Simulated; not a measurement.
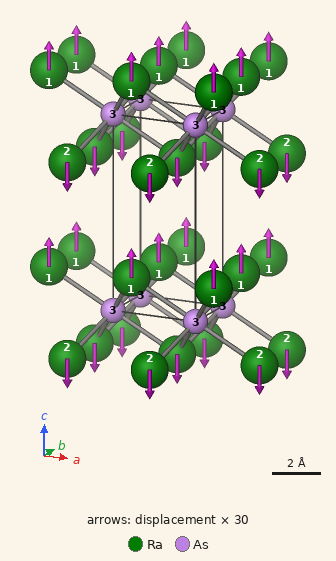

A relaxation of solid Ra2As (built on the antiCdI2 type) (coarse preliminary run). The starting structure is drawn; purple arrows show the displacements, 30 times their true length.

The picture is a ball-and-stick view of the cell of the calculation, seen slightly off an axis.

Case: volume 54.826 Å^3/atom.

Computed with an electronic-structure code, DFT PBEsol, scalar-relativistic, plane waves, PAW. Settings: plane-wave cutoff 600 eV; k-point mesh 6 × 6 × 4; occupations gaussian; smearing width 0.05 eV; no spin polarisation; cell relaxed at fixed volume; force threshold 0.04 eV/Å; at most 40 steps.

Atoms of which element are displaced furthest, and by how much?

Radium: up to 0.042 Å, against 0.000 Å for arsenic.

What did the optimiser do to the structure, and how much energy did it gain?

After 1 accepted move (3 points after the start) the energy has fallen by 3.3 meV per atom. Largest force component: 0.23 eV/Å at the start, 0.0038 eV/Å at the end. The pressure goes from 0.48 to 0.02 GPa. The line search rejected the trial step at point 1 of the run. At 1 point the geometry stayed and the basis and grid were re-selected for the new cell (energy shift of less than 0.05 meV per atom at most each time). The largest moves relative to the cell, 0.042 Å, are those of Ra1 and Ra2. Ra2 goes along −c. As stays in place. The drawn cell changes at constant volume: a = b 4.783 → 4.784 Å (0.0 %), c 8.301 → 8.299 Å (0.0 %). Near-neighbour distances that change, for instance: Ra1–As3 3.275 → 3.298 Å. The space group stays P-3m1 (No. 164).

Run time: the PBEsol fixed-volume relaxation behind this (3 atoms in its input) needed 44 s (wall time) on 4 threads (processor not recorded). The program was a development build.
